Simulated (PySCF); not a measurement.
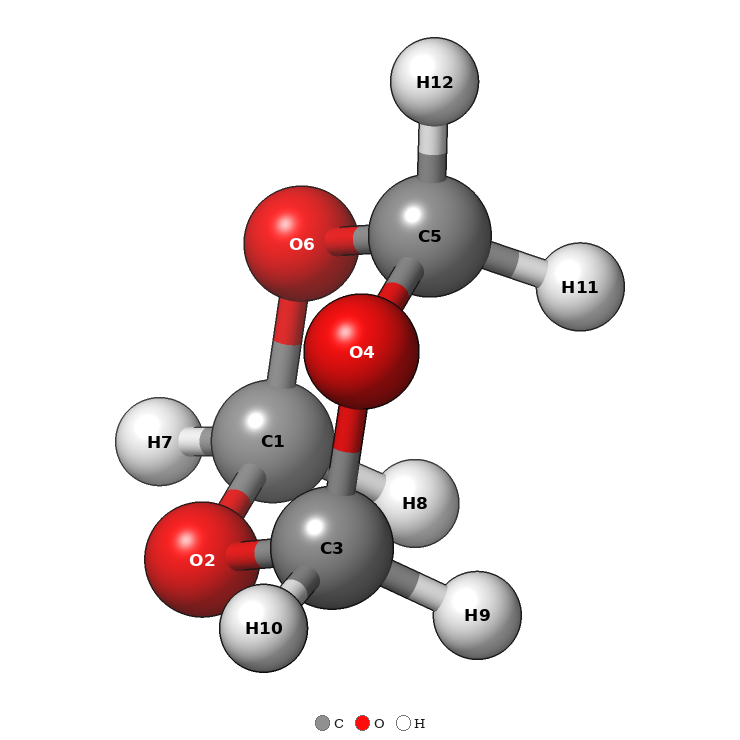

Computed geometry: GFN2-xTB optimisation. No frequency run is at hand to confirm it as a minimum. Properties computed with delta-SCF UKS SCAN, pcX-2 on the ionised atom, pcseg-1 elsewhere, spin-free X2C (PySCF 2.14.0).

Give the core-electron binding energies (to vacuum) of C1 1s, O2 1s.

| atom | level | binding energy (eV) |
| --- | --- | --- |
| C1 | 1s | 294.0 |
| O2 | 1s | 539.0 |

Cost: the PySCF run behind this (12 atoms in its input) took 18 s on one thread (processor not recorded).
